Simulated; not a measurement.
Method: Dirac Kohn-Sham, PBEsol, spin-unpolarised, spherical densities, point nucleus; computed with the in-house radial solver. The occupation of the 4p shell is varied from Md²⁺ ([Ar] 3d10 4s2 4p5 4d10 4f14 5s2 5p6 5d10 5f13 6s2 6p6 7s1 (4p1/2: 2, 4p3/2: 3, 5f5/2: 6, 5f7/2: 7)) to Md⁺ ([Rn] 5f13 7s1 (5f5/2: 6, 5f7/2: 7)), with spherical fractional occupations. Wanted, and plotted below: the total energy less the straight line between the end points.

The curve is convex (below the straight line), with the largest deviation among the points computed, −4.63 eV, at 0.5. The end points differ by 1398 eV, the energy to take the electron out. Convexity is the mark of the delocalisation error, which puts fractional charges too low; for p, d and f shells the spherical spreading of the fraction adds to it. The shell lies under occupied ones, so the straight line is a guide here rather than an exact condition.

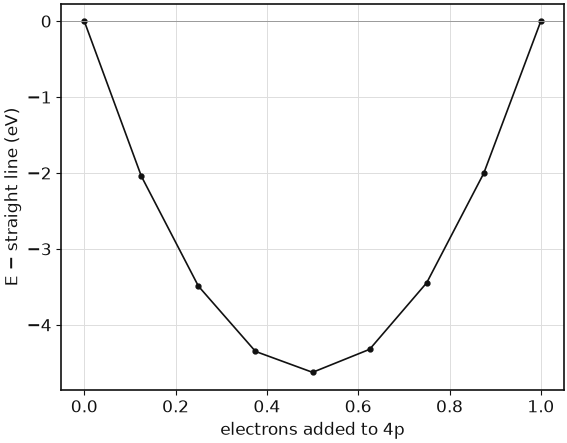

Timing: 9 timed runs behind this took 0.24 to 0.25 s of wall time each (median 0.24 s), on one thread (processor not recorded).
